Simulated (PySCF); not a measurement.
## Electronic structure of C4H10O3Si (SMILES CO[SiH2]OCC(C)=O) in real space

Input

```
{"job": {"kind": "nmr", "xc": "PBE0", "basis": "pcSseg-1"}, "charge": 0, "multiplicity": 1}
C      2.377092     1.172322    -0.362968
O      2.064307    -0.111732     0.099082
Si     1.458273    -1.386634    -0.766221
O     -0.020802    -1.864991    -0.153249
C     -1.055267    -1.106085     0.344244
C     -1.314546     0.163949    -0.435628
C     -2.578718     0.913876    -0.125906
O     -0.520747     0.535710    -1.268698
H      1.642499     1.539969    -1.098472
H      3.380762     1.201391    -0.823062
H      2.383596     1.866440     0.492716
H      2.305576    -2.577049    -0.484244
H      1.459138    -1.110333    -2.229706
H     -1.984392    -1.705450     0.362215
H     -0.876272    -0.795174     1.395732
H     -2.821708     0.881113     0.946557
H     -3.413286     0.437500    -0.666404
H     -2.489545     1.952343    -0.468230
```

Run with:

```sh
OMP_NUM_THREADS=1 python probes_run.py task.json out
```

Geometry: PBE0-D3(BJ)/def2-SVP.

Computed with PBE0/pcSseg-1, SCF density, gas phase, non-relativistic in PySCF.

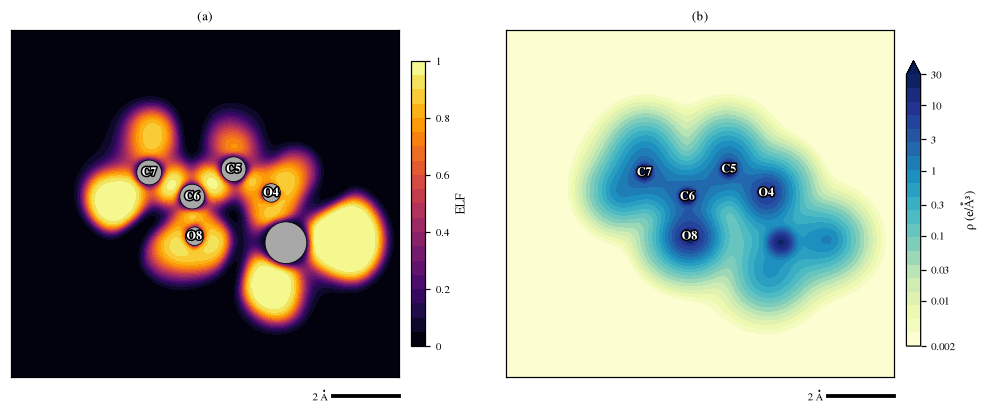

Figure 1. (a) ELF; (b) total electron density on the plane of atoms C7, C6 and O8. Grey discs cover the atomic cores in the ELF map.

> Read the bonding off the picture.

The section cuts through O and C sites.
C–O (1.21 Å): ρ at the midpoint is about 3.3 e/Å³; the ELF peaks at about 0.85 between the atoms; a short, multiple covalent bond.
C–C (1.50 Å): the density is about 1.7 e/Å³ at the midpoint; the ELF peaks at about 0.95 between the atoms, as expected for localised, covalent bonding.
C–O (1.38 Å): the density is about 2.2 e/Å³ at the midpoint, with its minimum of 1.9 e/Å³ about 0.5 Å from C; the ELF peaks at about 0.85 between the atoms (a shared but strongly polarised pair).
The ELF also peaks beside O8 and O4, away from the bonds: lone-pair regions.

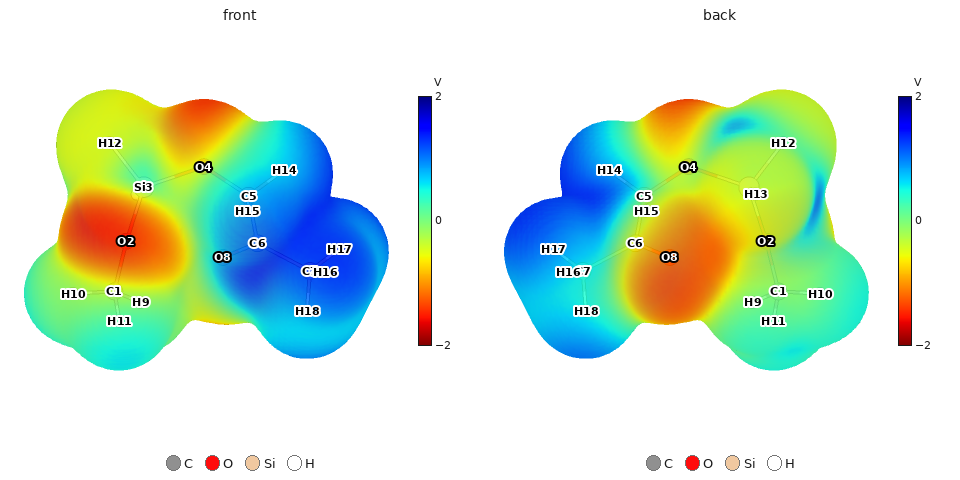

Figure 2. The electrostatic potential painted on the density surface at 0.002 e/bohr³, seen from the front and from behind; the colour scale runs from red (negative) to blue (positive).

> Where is the surface potential most negative and most positive?

The most negative region (about −1.5 V, or −35 kcal/mol for a unit charge) lies over O2, the most positive (about +1.3 V, or +30 kcal/mol for a unit charge) over the C and H atoms. O2 is a likely acceptor of a hydrogen bond.

The PBE0/pcSseg-1 NMR shielding run behind this (18 atoms in its input) needed 35 s of wall time on one thread of Arm Neoverse V1, with a peak memory of 1 GiB. The host was shared, so the time is rough.
